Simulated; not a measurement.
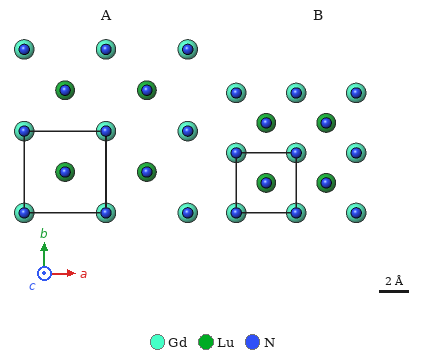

Two geometries of crystalline GdLuN2 (a generated structure, set up in P4/mmm) (coarse preliminary run), drawn at one scale. One is the start of a relaxation, the other its converged end. The picture is a ball-and-stick view of the cell of the calculation, repeated 2 × 2 × 1 with one cell outlined, seen along the c axis.

Theory: DFT PBE, scalar-relativistic, plane waves, PAW. Set-up: plane-wave cutoff 420 eV; k-point mesh 4 × 4 × 4; occupations gaussian; smearing width 0.1 eV; collinear spin; cell and atoms relaxed; force threshold 0.04 eV/Å; at most 70 steps.

> Which geometry has the lower energy?

Structure A is the relaxed one. Over 10 accepted moves (13 points after the start) the energy falls by 2.718 eV per cell of the calculation. All forces vanish by symmetry, so only the cell relaxes. The pressure goes from 24.05 to 0.07 GPa. The SCF was repeated 3 times at an unchanged geometry on a basis and grid sized afresh for the cell, which shifted the energy by 0.379 eV per cell of the calculation at most. The atoms keep their places relative to the cell (all moves are under 0.005 Å). The volume changes by +95.9 %, with a = b 4.275 → 5.827 Å (+36.3 %), c 3.859 → 4.069 Å (+5.5 %). Some distances before and after: Gd–Lu 3.023 → 4.120 Å, Gd–N 1.929 → 2.035 Å, Lu–N 1.929 → 2.035 Å. The space group stays P4/mmm (No. 123). The run may lie on a higher electronic state than the lowest, so the end point isn't shown to be the ground-state structure. Cost: 3.3 min on 1 thread of Arm Neoverse V2, on a shared host, peak memory 0.53 GiB.

Limits of the set-up: the k-point mesh is coarse for a cell with partly filled bands; layers or molecules are held without a dispersion correction, so their spacing is unreliable.
